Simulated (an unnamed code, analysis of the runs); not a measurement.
# Scatterers in a linear Pb chain, part 3 of 5

Aim: how strongly do single defects scatter electrons in this chain?

unnamed code; DFT PBE, plane waves, PAW; relaxation of a chain's period (the session's first sound run).

So far. Step 3 (Bands of the perfect wire): At the computed energy nearest the Fermi level there are 3 channels a spin, and the thermal average gives 3.00 G₀. Step 4 (Relaxation of the scattering region, defect one Pb …): The largest force component on a free atom ends at 0.006 eV/Å, under the limit of 0.03. Re ends nearest to Pb at 2.72 Å and Pb at 2.72 Å; its sphere holds +2.55 μB.

## 5. The open system, defect one Pb replaced by Re

This step: DFT PBE, plane waves, PAW; transmission of a junction in a chain (unnamed code).

The cell is now read as a scatterer between two semi-infinite leads, named by two sites one period apart. The scattering states in its self-consistent potential are matched to the leads' states at each energy. One point across is taken, as for a wire in vacuum.

Input file input.yaml:

```yaml
crystal:
  lattice:
    - [7.5, 0.0, 0.0]
    - [0.0, 7.5, 0.0]
    - [0.0, 0.0, 35.1187947793]
  atoms:
    - { symbol: Pb, position: [0.5, 0.5, 0.0] }
    - { symbol: Pb, position: [0.5, 0.5, 0.083119772] }
    - { symbol: Pb, position: [0.5, 0.5, 0.166239545] }
    - { symbol: Pb, position: [0.5, 0.5, 0.249359317] }
    - { symbol: Pb, position: [0.5, 0.5, 0.336554036], spin: 0.1 }
    - { symbol: Pb, position: [0.5, 0.5, 0.4225538228], spin: -0.09 }
    - { symbol: Re, position: [0.5, 0.5, 0.5], spin: 2.55 }
    - { symbol: Pb, position: [0.5, 0.5, 0.5774461772], spin: -0.09 }
    - { symbol: Pb, position: [0.5, 0.5, 0.663445964], spin: 0.1 }
    - { symbol: Pb, position: [0.5, 0.5, 0.750640683] }
    - { symbol: Pb, position: [0.5, 0.5, 0.833760455] }
    - { symbol: Pb, position: [0.5, 0.5, 0.916880228] }
magnetization:
  spin_polarized: true
kpoints:
  mp_grid: { grid: [1, 1, 4] }
scf:
  occupations: { method: fermi_dirac, width: 0.05 }
hamiltonian:
  xc: pbe
output:
  transmission:
    e_range: [-2, 2]
    de: 0.035
    kmesh: [1, 1]
    reduced_basis: true
    leads: [[11, 0]]
  dos: { projected: true, e_range: [-4, 3] }
  write_potential: true
  write_density: true
  volumetric_format: npy
```

Command:

```
$ dft run input.yaml --threads 4 --pin off --max-ram 8192MiB --backend cpu --events-out ev --progress --plain --runs-dir out
```

Numbers of over 12 decimals in the logs are rounded to 6 here.

The log of the run:

```text
[...]
Crystal: 12 atoms, lattice volume = 1975.432 Å³
Basis set: ecut = 420 eV, 38621 PW (Γ)
Bands: 104, of which v1, the nominal top of the filled ones, is band 85 counted from 1 (84 counted from 0)
Symmetry: 16 space group operations
[...]
k-points: 3 of 4
[...]
Starting moments: Σ|m| = 2.93 μB on 5 of 12 sites
[...]
SCF iter   1: F=—  HF=-141817.778949 eV  |F-HF|=—  |Δ(HF+E_count)|=         —  Δρ=6.06e-3 (↑5.30e-3 ↓6.06e-3)  dr2=6.56e0  dr2_m=2.11e-1  M=2.443 μB ∫|m|=3.204 μB  β_m=0.30  ethr=3.10e-3  ⟨swp⟩=6.5  Hψ=2442  notcnv=0
[...]
SCF iter  16: F=-141817.969298 eV  HF=-141817.969298 eV  |F-HF|=4.71e-9  |Δ(HF+E_count)|=   1.97e-7  Δρ=3.67e-7 (↑3.67e-7 ↓3.57e-7)  dr2=9.86e-9  dr2_m=7.62e-10  M=3.277 μB ∫|m|=5.357 μB  ethr=1.56e-11  ⟨swp⟩=11.0  Hψ=2711  notcnv=0
SCF 1 converged in 16 iterations: F = -141817.969298 eV  dr2 = 9.86e-9
[...]
transmission: 88 of 528 steps passed
transmission: 132 of 528 steps passed
[...]
transmission: 528 of 528 steps passed
WARN: The output density's exchange-correlation potential varies sharply where the density is thin. Do not read a vacuum level from v_tot or v_xc, or from such a field of the output density. On a cell that repeats whose density bears no net charge and no dipole along the vacuum's axis use v_es (v_loc + v_h of the components); under efield.dipole_correction with no amplitude use v_es + v_field, which holds any externa [...]
SCF converged after 16 iterations
Magnetization: 3.2767 μB (86.1383 up, 82.8617 down)
Absolute magnetization: 5.3868 μB (∫|ρ↑−ρ↓|, with the PAW one-centre terms)
[...]
Per-site moments (μB) at R_I (Å): [(-0.029557, 1.204115), (0.026589, 1.204115), (-0.024166, 1.204115), (-0.00992103, 1.204115), (0.075515, 1.245836), (-0.080793, 1.121924), (2.554583, 1.121924), (-0.080793, 1.121924), (0.075515, 1.245836), (-0.00992103, 1.204115), (-0.024166, 1.204115), (0.026589, 1.204115)]
Free energy (F): -141817.969298 eV
[...]
Internal energy: -141817.840724 eV  (E = F + TS)
E sigma→0 (E₀):  -141817.905011 eV
Entropy (-TS):   -0.128574 eV (-10.715 meV/atom)
Fermi energy:    -1.266280 eV
[...]
--- Band table (eV; the first three rows and the last of 6) ---
  k-point 0 ↑: bands = [... 81 lower, -1.7170, -1.7170, -1.6018, -1.6018, -1.2302, -1.2302, -1.1004, -1.1004, ... 15 higher]
  k-point 1 ↑: bands = [... 81 lower, -1.7407, -1.5570, -1.5570, -1.5567, -1.3160, -1.3160, -0.9966, -0.9966, ... 15 higher]
  k-point 2 ↑: bands = [... 81 lower, -1.7587, -1.4990, -1.4990, -1.3932, -1.3932, -1.1418, -0.8947, -0.8661, ... 15 higher]
  k-point 2 ↓: bands = [... 81 lower, -1.4065, -1.4065, -1.1530, -0.9941, -0.7841, -0.7841, -0.7406, -0.7406, ... 15 higher]
--- Transmission ---
  basis      : 497 plane waves across, 44 finite elements along
  points     : 1, standing for a mesh of 1 x 1
[...]
crystal 0  : Pb1, at the sites [11, 0], period 2.9191 Å, over 20.43 Å; its Hamiltonian steps by up to 57.7 meV: too much for a lead, lay more layers or, if its atoms are ordered, name the step of that order
[...]
filled         : 5.1 meV under the level at which it is neutral
    channels       : 3.000000e0 up, 3.000000e0 down
[...]
junction   : crystal 0 to crystal 0, 1.46 to 33.66 Å
    transmission   : 2.061954e0 up, 2.396737e0 down
    error estimate : 9.547387e-4 up, 4.625162e-4 down from the reduction of the transverse basis, at the most 3.925496e-3 at 1.185000 eV
    conductance    : 3.0880e14 S/m² at 300 K (3.0887e14 on every other energy)
    error estimate : 0.0 % from the energy spacing and 0.0 % from band edges of the leads and from resonances (wavevectors taken as independent; lower de), 0.0 % from the reduction of the transverse basis, 8.3 % from the steps of its leads' Hamiltonians or their offsets (lay more layers), 0.2 % from the distance to neutral
    resistance     : 7.6762e-4 Ω µm² beyond half of each lead's own
```

It took 95 s on 4 threads of Intel Xeon Platinum 8375C at 2.90GHz (Ice Lake), shared host; peak memory 4.4 GiB.

Numbers from this step:

| Property | Result |
| --- | --- |
| energy at zero smearing | -141817.9050 eV |
| total moment | 3.277 μB |
| absolute moment | 5.387 μB |
| transmission at the energy nearest the Fermi level, spin up | 2.062 |
| transmission at the energy nearest the Fermi level, spin down | 2.397 |
| channels at the energy nearest the Fermi level, spin up | 3 |
| channels at the energy nearest the Fermi level, spin down | 3 |
| step of the lead's Hamiltonian | 57.7 meV |
| conductance of the junction | 2.242 G₀ |

The transmission by energy, zero at the Fermi level:

```tsv
energy (eV)	spin up	spin down
-2.0000	0.181	0.780
-1.7550	0.845	0.911
-1.5100	0.916	0.976
-1.2650	0.971	0.999
-0.9850	0.999	0.991
-0.7400	0.995	0.963
-0.4950	1.14	1.42
-0.2500	2.13	2.53
-0.1450	2.10	2.86
-0.0050	2.06	2.40
0.2400	2.42	2.41
0.3100	2.53	2.65
0.4850	2.64	2.47
0.7650	2.70	2.59
1.0100	2.83	2.56
1.2550	2.56	2.54
1.5000	2.35	2.46
1.7450	2.56	2.31
```

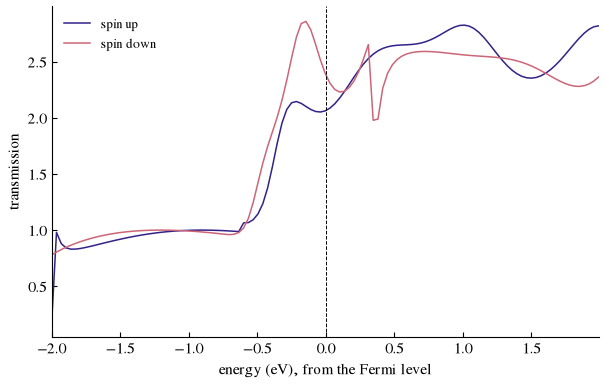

Transmission against energy.

Open channels of the lead against energy, zero at the Fermi level:

```tsv
energy (eV)	spin up	spin down
-2.000	1	1
-1.790	1	1
-1.615	1	1
-1.405	1	1
-1.195	1	1
-0.985	1	1
-0.810	1	1
-0.600	3	3
-0.390	3	3
-0.215	3	3
-0.005	3	3
0.205	3	3
0.415	3	3
0.590	3	3
0.800	3	3
1.010	3	3
1.185	3	3
1.395	3	3
1.605	3	3
1.815	3	3
```

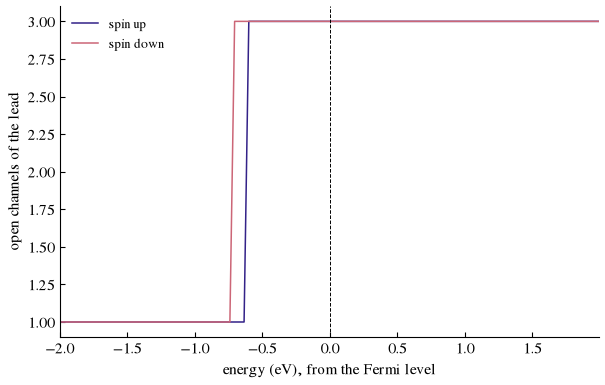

Open channels of the lead against energy.

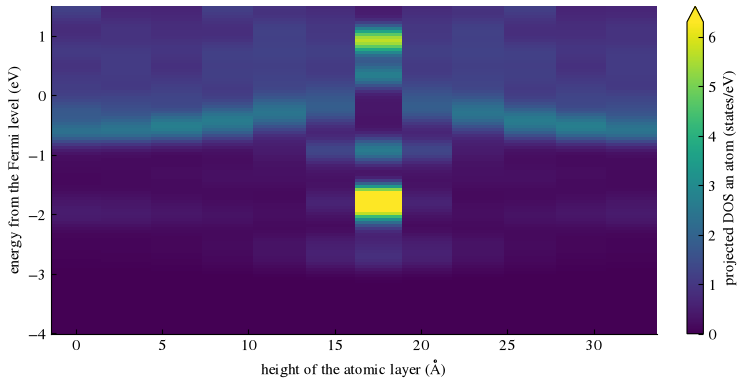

Projected DOS an atom over height of the atomic layer and energy from the Fermi level. Layers: Pb Pb Pb Pb Pb Pb Re Pb Pb Pb Pb Pb (hydrogen named only where alone); broadened by a Gaussian of 0.15 eV, since few k-points sample the long cell.

Site moment by atom:

```tsv
atom	site moment (μB)
Pb1	-0.03
Pb2	0.03
Pb3	-0.02
Pb4	-0.01
Pb5	0.08
Pb6	-0.08
Re7	2.55
Pb8	-0.08
Pb9	0.08
Pb10	-0.01
Pb11	-0.02
Pb12	0.03
```

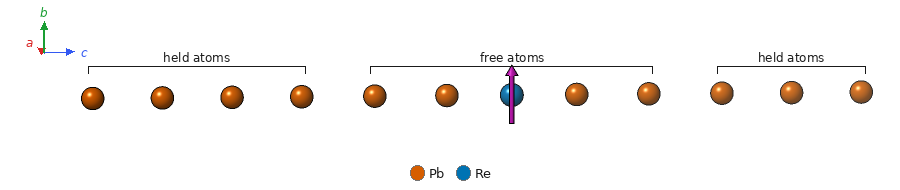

Site moment as arrows, the longest 2.55 μB. Up and down stand for the sign. Arrows give size and sign along the axis of quantisation, drawn up and down the page.

By hand: the program gives 3.0880 × 10^14 S/m² over the cell's cross-section of 56.25 Å² = 5.625 × 10^-19 m², so one cell conducts 1.737 × 10^-4 S. Divided by G0 = 2e²/h = 7.748 × 10^-5 S this is 2.24 G0, a resistance of 5.76 kΩ.

The conductance is 2.24 G₀, with 3 spin-up and 3 spin-down channels open in the lead. The lead's Hamiltonian steps by 57.7 meV, which the program calls too much for a lead. The largest term of the program's error estimate is 8 %.

## 6. Landauer integrals

This step: Landauer integrals over the computed T(E), interpolated linearly between its energies (analysis of the runs above).

Conductance and thermopower are moments of T(E) over the thermal window; sliding the window along E stands for a gate that leaves T(E) rigid.

This step gave:

```
conductance at 300 K, interpolated from T(E) : 2.243 G₀
thermopower at 300 K                         : 3.291 μV/K
Lorenz number over L0                        : 1.019
spin polarisation of the transmission        : -7.160 %
```

T(E) held rigid; rough near sharp steps of T(E). The conductance at 300 K by shift of the leads' level:

```tsv
shift of the leads' level (eV)	conductance at 300 K (G₀)
-1.50	0.948
-1.25	0.986
-1.00	0.995
-0.75	0.981
-0.50	1.29
-0.25	2.30
0.00	2.24
0.25	2.43
0.50	2.56
0.75	2.64
1.00	2.69
1.25	2.55
1.50	2.41
```

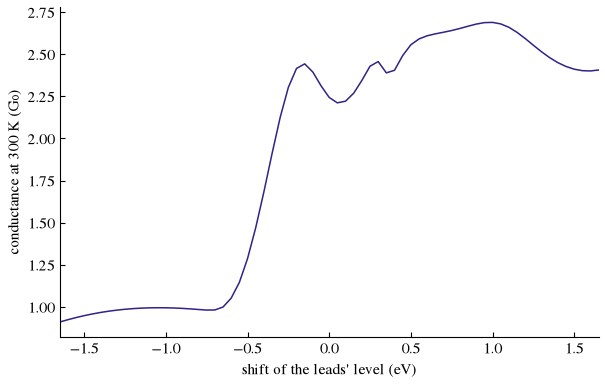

Conductance at 300 K, plotted against shift of the leads' level.

T(E) held rigid; rough near sharp steps of T(E). The thermopower at 300 K by shift of the leads' level:

```tsv
shift of the leads' level (eV)	thermopower at 300 K (μV/K)
-1.6	-2.10
-1.4	-1.24
-1.2	-0.500
-1.0	0.121
-0.8	0.506
-0.6	-10.2
-0.4	-19.1
-0.2	-4.26
0.0	3.29
0.2	-4.96
0.4	-3.63
0.6	-0.852
0.8	-0.703
1.0	0.203
1.2	2.16
1.4	1.56
1.6	-0.122
```

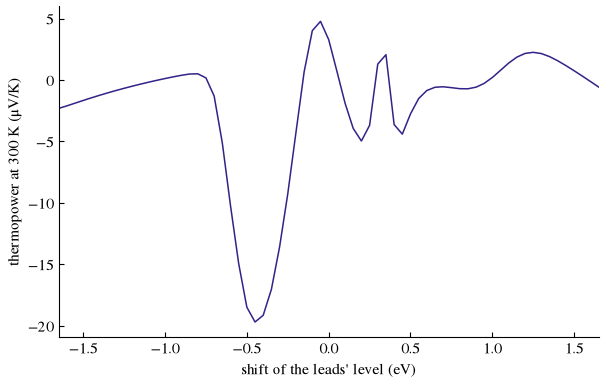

Thermopower at 300 K against shift of the leads' level.

The two levels move by half the bias each and T(E) is held rigid. Current from the zero-bias T(E) against bias:

```tsv
bias (V)	current from the zero-bias T(E) (μA)
0.000	0
0.100	17.4
0.200	35.1
0.300	53.2
0.400	71.6
0.500	90.0
0.600	108
0.700	125
0.800	141
0.900	157
1.000	172
1.100	187
1.200	201
1.300	215
1.400	229
1.500	243
1.600	257
1.700	271
1.800	286
1.900	300
2.000	314
```

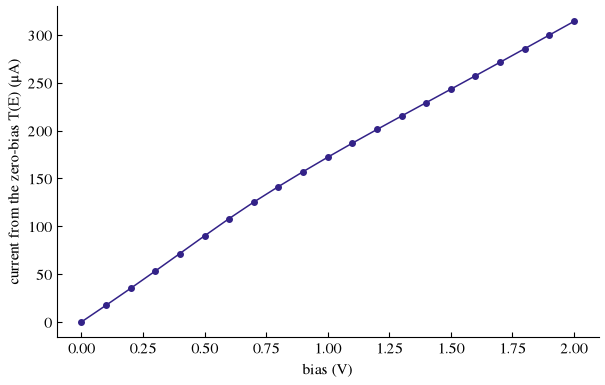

Current from the zero-bias T(E) against bias.

By hand, Mott's formula: S = −(π²k²T/3e) d ln T/dE, and π²k²T/3e = 7.33 μV/K × eV at 300 K. The computed T is 4.71 at -0.075 eV and 4.38 at +0.065 eV (both spins added), so d ln T/dE ≈ -0.524 per eV and S ≈ 3.84 μV/K, against 3.29 from the integrals.

The thermopower is 3.29 μV/K. The Lorenz ratio is 1.02, where the Wiedemann-Franz law gives 1. Moving the level by up to 0.1 eV either way gives -1.9 to 4.8 μV/K.

[end of part 3 of 5]

[Logs are printed without paths, hosts, clocks, repeated set-up lines and the standing remarks that a program may print on its own settings, such as how far it seeks lower states.]

[Hosts, paths, dates, database ids (printed as entryN), source tags and the programs' standing remarks are cut or masked in the printed files.]
